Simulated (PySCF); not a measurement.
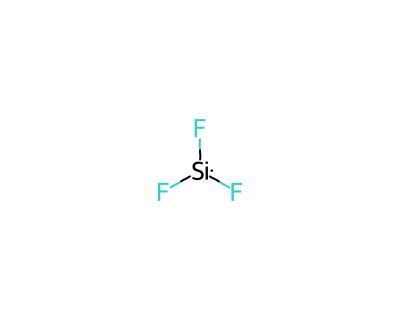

Skeletal drawing of a molecule. Charge 0, doublet.

Transcribe the drawing into SMILES.

F[Si](F)F

Give the formula, hydrogens included.

SiF3.

An optimisation with PBE0/def2-TZVP gave a structure of which point group?

C3v.

More results for the same structure follow; atom numbers are the same in all pictures, views and colours differ. The computed structure is the end point of a PBE0/def2-TZVP optimisation.

Shape

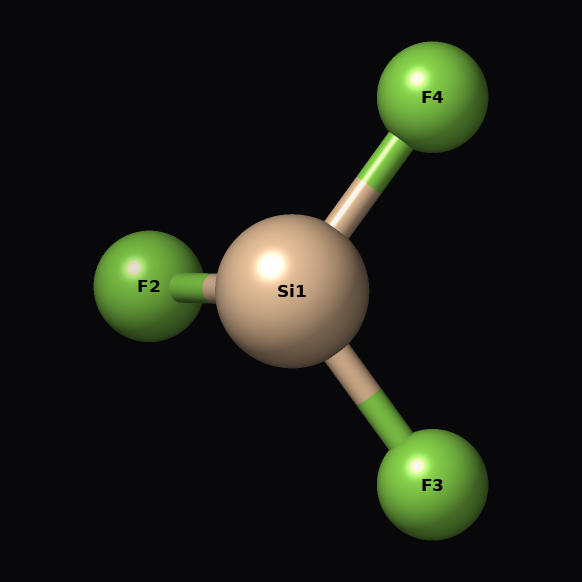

Numbered structure.

List the bonds and their lengths.

```json
{"bond": "Si1–F2", "length (Å)": "1.581", "order": "single"}
{"bond": "Si1–F3", "length (Å)": "1.581", "order": "single"}
{"bond": "Si1–F4", "length (Å)": "1.581", "order": "single"}
```

Electronic properties

Method: UKS-based PBE0, Si def2-TZVP, F def2-TZVP; non-relativistic; density fitting (PySCF 2.14.0).

Computed properties:

- dipole moment: 1.14 D
- HOMO energy (Kohn–Sham orbital): −7.87 eV
- ⟨S²⟩ of the determinant: 0.751
- mean static polarisability: 23.0 bohr³
- ideal-gas entropy at 298 K (rigid rotor, harmonic): 282.9 J/(mol K)
- harmonic zero-point energy: 22.3 kJ/mol

Spin distribution

The questions are on Mulliken spin populations. Level of theory: UKS-based PBE0, Si def2-TZVP, F def2-TZVP; non-relativistic; density fitting (PySCF 2.14.0).

Give the Mulliken spin populations atom by atom.

```csv
atom,value (e)
Si1,0.89
F2,0.04
F3,0.04
F4,0.04
```

Charges

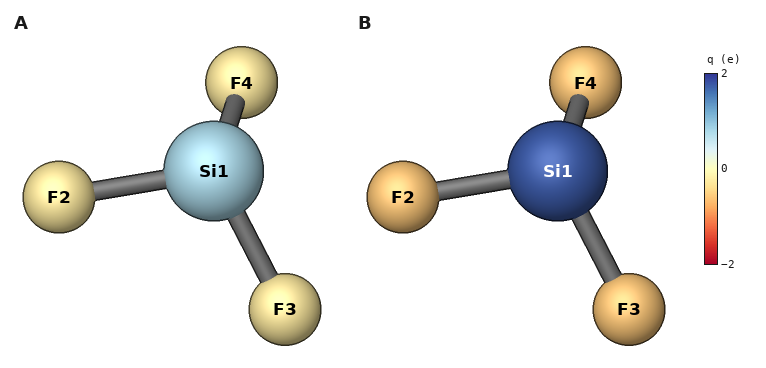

Atomic charges of one calculation by 2 schemes, on one colour scale. Level of theory: PBE0/def2-TZVP (PySCF 2.14.0).

The schemes are Mulliken, atomic polar tensor. Which panel shows which?

A Mulliken, B atomic polar tensor.

List the charges (e), one line for each set of equivalent atoms.

```tsv
atom	Mulliken	atomic polar tensor
Si1	0.78	1.75
F2, F3, F4	−0.26	−0.58
```

Mulliken values depend strongly on the basis set.

The PySCF run behind this (4 atoms in its input) needed 37 s of wall time on 4 threads of Arm Neoverse V1. The host was shared with other jobs, which can slow a run.
